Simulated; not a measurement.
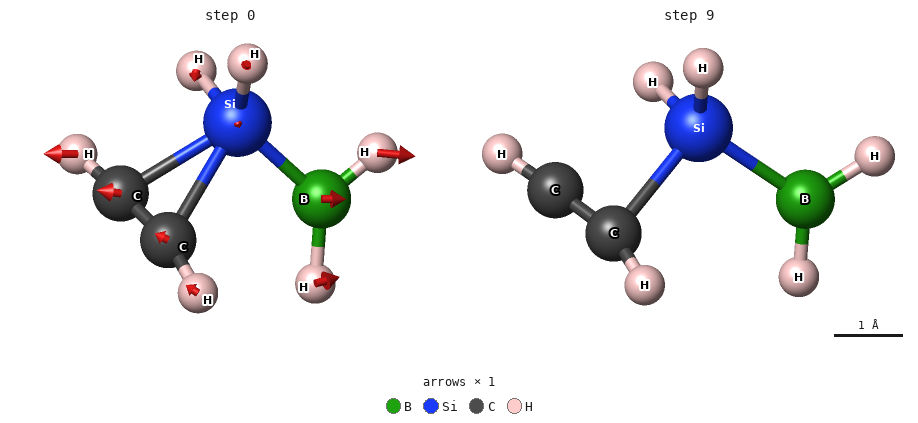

The structure of C2H6BSi (charge +1) before (left) and after (right) a relaxation, at one scale. The red arrows give the displacements, at their true length.

A ball-and-stick model, seen at a tilt.



Theory: RKS PBE-D4/def2-SVP. Settings: force threshold 0.03 eV/Å; at most 250 steps.

> Summarise the run.

An H atom moves most after the best rigid fit: 0.57 Å. Largest moves by element: H 0.57 Å, C 0.38 Å, B 0.37 Å, Si 0.09 Å. Near-neighbour distances that change, for instance: C–Si 2.027 → 2.318 Å, B–Si 1.791 → 2.026 Å, B–H 1.079 → 1.213 Å, H–Si 1.587 → 1.494 Å. Bond angles that change, for instance: B–Si–C 85.6° → 100.8°, Si–B–H 99.6° → 114.1°, Si–C–C 68.5° → 82.7°. After 9 geometry steps the energy has fallen by 1.724 eV. Largest force component: 4 eV/Å at the start, 0.022 eV/Å at the end.

Time and hardware: the run behind this (10 atoms in its input) took 16 s of wall time on 2 threads of Arm Neoverse V1. Command: `dft run in.yaml --threads 2 --pin off --events-out ev --progress --plain --max-ram 4352MiB`. The host was shared, and the program was a development build.
